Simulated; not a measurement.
# Cd3W: the cost of one run

Computed with an electronic-structure code (DFT PBE, scalar-relativistic, plane waves, PAW, unless a step's input says otherwise).

## (1) The starting structure

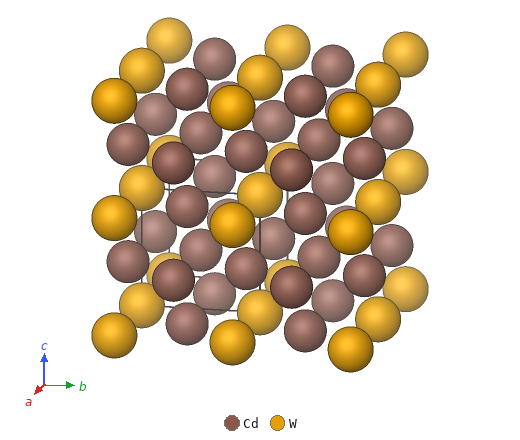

Start, viewed slightly off an axis; cadmium brown, tungsten amber. 2×2×2 cells are drawn. Atoms on the faces are drawn again on the opposite ones.

As a file:

```
CELL_PARAMETERS angstrom
4.40725 0.00000 0.00000
0.00000 4.40725 0.00000
0.00000 0.00000 4.40725
ATOMIC_POSITIONS crystal
Cd 0.00000 0.50000 0.50000
Cd 0.50000 0.00000 0.50000
Cd 0.50000 0.50000 0.00000
W 0.00000 0.00000 0.00000
```

This is candidate A: Cu3Au (L1_2) type (Pm-3m, No. 221).

(A quick probe on a coarse mesh, which set the mesh and smearing, is not shown.)

## (3) Coarse relaxation (candidate A)

File input.yaml:

```yaml
crystal:
  lattice:
    - [4.4072496285, 0.0, 0.0]
    - [0.0, 4.4072496285, 0.0]
    - [0.0, 0.0, 4.4072496285]
  atoms:
    - { symbol: Cd, position: [0.0, 0.5, 0.5] }
    - { symbol: Cd, position: [0.5, 0.0, 0.5] }
    - { symbol: Cd, position: [0.5, 0.5, 0.0] }
    - { symbol: W, position: [0.0, 0.0, 0.0] }
basis:
  ecutwfc: 420
kpoints:
  mp_grid: { grid: [4, 4, 4] }
hamiltonian:
  xc: pbe
scf:
  occupations: { method: gaussian, width: 0.1 }
  lower_state_search: "off"
output:
  forces: true
  stress: true
  eigenvalues: true
relax:
  adjacent_minimum: "off"
  f_tol: 0.04
  max_steps: 70
  cell: { stress_tol: 0.4 }
```

Command:

```
> dft run input.yaml --threads 1 --pin off --max-ram 2560MiB --backend cpu --events-out ev --progress --plain --runs-dir out
```

Q: Estimate wall time and peak memory on 1 thread of Arm Neoverse V1, shared host.

About 12 s, with a peak of 0.34 GiB.
